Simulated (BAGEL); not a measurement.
# C2F4 (tetrafluoroethylene): a chain of runs

Aim: the energy (HF/cc-pVDZ), then a single-point energy (NEVPT2(2,2)/cc-pVDZ), then the energy (CASPT2(2,2)/cc-pVDZ) of C2F4 (tetrafluoroethylene). 

The results are computed with BAGEL 1.2.2.

1 further run of the same task is left out (set aside as unsound or not needed).

### Step 1. The molecule

C2F4 has 6 atoms, charge 0, and is taken as a singlet. As SMILES, `FC(F)=C(F)F`. The C4–F5 distance was set to 2.490 Å, away from the relaxed value. At this shape a bond of the SMILES string is far longer than usual.

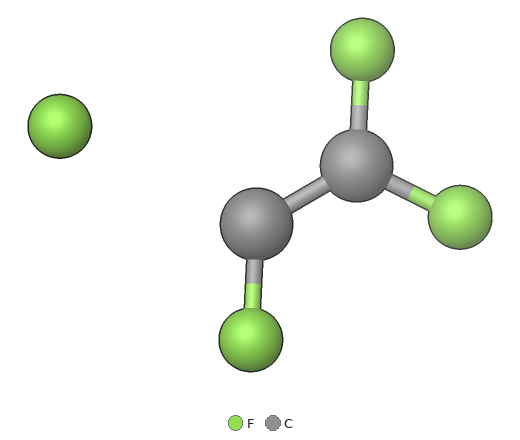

The structure, seen from a chosen angle (fluorine green, carbon grey).

### Step 2. The energy at HF/cc-pVDZ (density fitting with svp-jkfit) (run 1)

Input file hf.json:

```json
{ "bagel" : [

{
  "title" : "molecule",
  "basis" : "cc-pvdz.json",
  "df_basis" : "svp-jkfit",
  "geometry" : [
    { "atom" : "F", "xyz" : [     1.29123663,    -3.64139831,     0.03372216 ] },
    { "atom" : "C", "xyz" : [    -0.53556161,    -2.70730668,     1.42021422 ] },
    { "atom" : "F", "xyz" : [    -1.55601372,    -4.37102156,     2.94446731 ] },
    { "atom" : "C", "xyz" : [    -1.27425555,    -0.32814149,     1.29398052 ] },
    { "atom" : "F", "xyz" : [     0.66423873,     2.83326638,    -1.60173186 ] },
    { "atom" : "F", "xyz" : [    -3.10124277,     0.60595013,     2.68047257 ] }
  ]
},

{
  "title" : "hf"
},

{
  "title" : "print",
  "file" : "orbitals.molden",
  "orbitals" : true
}

]}
```

The basis set cc-pVDZ is read from a file made from the Basis Set Exchange's data (not shown).

Command:

```console
$ BAGEL_NUM_THREADS=1 BAGEL hf.json > hf.out
```

The log of the run:

```text
* using 1 threads per process

  ===============================================================
  ===============================================================

  *** Geometry ***

  { "atom" : "F", "xyz" : [      1.291237,     -3.641398,      0.033722 ] },
  { "atom" : "C", "xyz" : [     -0.535562,     -2.707307,      1.420214 ] },
  { "atom" : "F", "xyz" : [     -1.556014,     -4.371022,      2.944467 ] },
  { "atom" : "C", "xyz" : [     -1.274256,     -0.328141,      1.293981 ] },
  { "atom" : "F", "xyz" : [      0.664239,      2.833266,     -1.601732 ] },
  { "atom" : "F", "xyz" : [     -3.101243,      0.605950,      2.680473 ] },

  Number of auxiliary basis functions:      458

  Since a DF basis is specified, we compute 2- and 3-index integrals:
    o Being stored without compression. Storage requirement is 0.026 GB

  Number of basis functions:       84
  Number of electrons      :       48

    * METHOD: MOLECULE                             0.28

  *** RHF ***

  === Nuclear Repulsion ===
   218.5316143996

      * DIIS with orbital gradients will be used.

  === RHF iteration (cc-pvdz.json) ===
      0       -472.70698214          0.02182199           0.09
      1       -472.17583311          0.03326914           0.07
      2       -473.14981651          0.00564912           0.08
      3       -473.17965523          0.00164820           0.08
      4       -473.18324401          0.00046844           0.07
      5       -473.18366578          0.00023506           0.07
      6       -473.18375750          0.00010204           0.07
      7       -473.18377945          0.00004184           0.08
      8       -473.18378479          0.00002778           0.08
      9       -473.18378725          0.00002009           0.07
     10       -473.18378957          0.00001282           0.07
     11       -473.18379079          0.00000663           0.07
     12       -473.18379095          0.00000373           0.07
     13       -473.18379098          0.00000125           0.07
     14       -473.18379099          0.00000065           0.07
     15       -473.18379099          0.00000033           0.08
     16       -473.18379099          0.00000016           0.07
     17       -473.18379099          0.00000012           0.07
     18       -473.18379099          0.00000009           0.07
     19       -473.18379099          0.00000006           0.07
     20       -473.18379099          0.00000004           0.07
     21       -473.18379099          0.00000003           0.07
     22       -473.18379099          0.00000001           0.08
     23       -473.18379099          0.00000001           0.08
    * SCF iteration converged.

    * Permanent dipole moment:
           (    0.580367,     1.361549,    -1.009405) a.u.

    * METHOD: HF                                   1.93

    * METHOD: PRINT                                0.04

  ===============================================================
```

Run time: 2.8 s. Hardware: 1 thread of AMD EPYC 7R43 (Zen 3), shared host; peak memory 0.14 GiB.

### Step 3. The energy at NEVPT2(2,2)/cc-pVDZ (density fitting with svp-jkfit) (run 2)

Input file job.json:

```json
{ "bagel" : [

{
  "title" : "molecule",
  "basis" : "cc-pvdz.json",
  "df_basis" : "svp-jkfit",
  "geometry" : [
    { "atom" : "F", "xyz" : [     1.29123663,    -3.64139831,     0.03372216 ] },
    { "atom" : "C", "xyz" : [    -0.53556161,    -2.70730668,     1.42021422 ] },
    { "atom" : "F", "xyz" : [    -1.55601372,    -4.37102156,     2.94446731 ] },
    { "atom" : "C", "xyz" : [    -1.27425555,    -0.32814149,     1.29398052 ] },
    { "atom" : "F", "xyz" : [     0.66423873,     2.83326638,    -1.60173186 ] },
    { "atom" : "F", "xyz" : [    -3.10124277,     0.60595013,     2.68047257 ] }
  ]
},

{ "title" : "hf" },

{ "title" : "nevpt2", "nstate" : 1, "nact" : 2, "nclosed" : 23, "active" : [24, 25], "maxiter" : 200, "natocc" : true, "ncore" : 6 },

{ "title" : "print", "file" : "orbitals.molden", "orbitals" : true }

]}
```

The basis set cc-pVDZ is read from a file made from the Basis Set Exchange's data (not shown).

Command:

```console
$ BAGEL_NUM_THREADS=1 BAGEL job.json > job.out
```

The log of the run:

```text
* using 1 threads per process

  ===============================================================
  ===============================================================

  *** Geometry ***

  { "atom" : "F", "xyz" : [      1.291237,     -3.641398,      0.033722 ] },
  { "atom" : "C", "xyz" : [     -0.535562,     -2.707307,      1.420214 ] },
  { "atom" : "F", "xyz" : [     -1.556014,     -4.371022,      2.944467 ] },
  { "atom" : "C", "xyz" : [     -1.274256,     -0.328141,      1.293981 ] },
  { "atom" : "F", "xyz" : [      0.664239,      2.833266,     -1.601732 ] },
  { "atom" : "F", "xyz" : [     -3.101243,      0.605950,      2.680473 ] },

  Number of auxiliary basis functions:      458

[... 21 lines left out ...]
    * SCF iteration converged.
[... 1 line left out ...]
    * Permanent dipole moment:
[... 28 lines left out ...]
    * Second-order optimization converged. *

     guess   0:   closed 1.                   open ..

  === FCI iteration ===

      0  0      -473.15105459     1.37e-01      0.00
      1  0      -473.28717287     5.54e-02      0.00
      2  0 *    -473.31601181     8.84e-16      0.00

     * ci vector, state   0, <S^2> = 0.0000
       2.     0.8492623879
       .2    -0.5279710187

  === DF-NEVPT2 calculation ===

    * 3-index integral transformation done
    * assembly done

      NEVPT2 correlation energy:   -0.9329469172      0.26

          (+0)     -0.8206155825
          (+0)'    -0.0202213331
          (+1)     -0.0288273107
          (+1)'    -0.0000000000
          (+2)     -0.0004142700
          (-1)     -0.0623398580
          (-1)'     0.0000000000
          (-2)     -0.0005285629

      NEVPT2 total energy:       -474.2489587282

    * METHOD: NEVPT2                               6.09

    * METHOD: PRINT                                0.04

  ===============================================================
```

Run time: 9.3 s. Hardware: 1 thread of AMD EPYC 7R43 (Zen 3), shared host; peak memory 0.14 GiB.

### Step 4. A single-point energy at CASPT2(2,2)/cc-pVDZ (density fitting with svp-jkfit) (run 3)

Input file input.json:

```json
{ "bagel": [

{
  "title": "molecule",
  "basis": "cc-pvdz.json",
  "df_basis": "svp-jkfit",
  "geometry": [
    { "atom": "F", "xyz": [  1.29123663, -3.64139831,  0.03372216 ] },
    { "atom": "C", "xyz": [ -0.53556161, -2.70730668,  1.42021422 ] },
    { "atom": "F", "xyz": [ -1.55601372, -4.37102156,  2.94446731 ] },
    { "atom": "C", "xyz": [ -1.27425555, -0.32814149,  1.29398052 ] },
    { "atom": "F", "xyz": [  0.66423873,  2.83326638, -1.60173186 ] },
    { "atom": "F", "xyz": [ -3.10124277,  0.60595013,  2.68047257 ] }
  ]
},
{ "title": "hf" },
{ "title": "casscf", "nstate": 1, "nact": 2, "nclosed": 23, "active": [24, 25], "maxiter": 200, "natocc": "true" },
{ "title": "print", "file": "orbitals.molden", "orbitals": "true" },
{ "title": "smith", "method": "caspt2", "ms": "true", "xms": "true", "sssr": "true", "shift": 0.2, "shift_imag": "true", "ncore": 6 }

]}
```

The basis set cc-pVDZ is read from a file made from the Basis Set Exchange's data (not shown).

Command:

```console
$ BAGEL_NUM_THREADS=1 BAGEL input.json > input.out
```

The log of the run:

```text
* using 1 threads per process

  ===============================================================
  ===============================================================

  *** Geometry ***

  { "atom" : "F", "xyz" : [      1.291237,     -3.641398,      0.033722 ] },
  { "atom" : "C", "xyz" : [     -0.535562,     -2.707307,      1.420214 ] },
  { "atom" : "F", "xyz" : [     -1.556014,     -4.371022,      2.944467 ] },
  { "atom" : "C", "xyz" : [     -1.274256,     -0.328141,      1.293981 ] },
  { "atom" : "F", "xyz" : [      0.664239,      2.833266,     -1.601732 ] },
  { "atom" : "F", "xyz" : [     -3.101243,      0.605950,      2.680473 ] },

  Number of auxiliary basis functions:      458

[... 21 lines left out ...]
    * SCF iteration converged.
[... 1 line left out ...]
    * Permanent dipole moment:
[... 27 lines left out ...]
    * Second-order optimization converged. *
[... 9 lines left out ...]
     * ci vector, state   0, <S^2> = 0.0000
[... 16 lines left out ...]
    * Zeroth order energy : state  0       -0.6805182458
[... 4 lines left out ...]
       #      aibj      arbs      arbi      airj      risj      airs      arst      rist         Etot      error   time
[... 2 lines left out ...]
       0  -0.81891  -0.00065  -0.06728  -0.03203  -0.00071  -0.02134  -0.00000  -0.00000   -0.9409054  0.0006880   0.20
       1  -0.81894  -0.00065  -0.06735  -0.03207  -0.00072  -0.02146  -0.00000  -0.00000   -0.9411906  0.0000651   0.16
       2  -0.81894  -0.00065  -0.06735  -0.03207  -0.00073  -0.02146  -0.00000  -0.00000   -0.9411944  0.0000096   0.16
       3  -0.81894  -0.00065  -0.06735  -0.03207  -0.00073  -0.02146   0.00000   0.00000   -0.9411945  0.0000013   0.17
       4  -0.81894  -0.00065  -0.06735  -0.03207  -0.00073  -0.02146   0.00000   0.00000   -0.9411945  0.0000002   0.18

      ------------------------------------------------------------------------------------------------------------------

    * CASPT2 energy : state  0     -474.2601618484
        w/o shift correction       -474.2572062696
        reference weight              0.8160433792

    * METHOD: SMITH                                1.26

  ===============================================================
```

It took 9 s on 1 thread of AMD EPYC 7R43 (Zen 3), shared host; peak memory 0.27 GiB.

### Step 5. Summary of results

| quantity | value |
| --- | --- |
| run 1, HF/cc-pVDZ: total energy | -473.18379 Eh |
| run 1, HF/cc-pVDZ: dipole moment | 4.55 D |
| run 1, HF/cc-pVDZ: HOMO energy | -12.43 eV |
| run 1, HF/cc-pVDZ: LUMO energy | -2.37 eV |
| run 1, HF/cc-pVDZ: HOMO–LUMO gap | 10.06 eV |
| run 2, NEVPT2(2,2)/cc-pVDZ: total energy | -474.24896 Eh |
| run 3, CASPT2(2,2)/cc-pVDZ: total energy | -474.26016 Eh |

**Reading.** One bond (run 1, HF/cc-pVDZ) is far stretched, which a spin-restricted single reference describes badly; a broken-symmetry solution may lie lower.
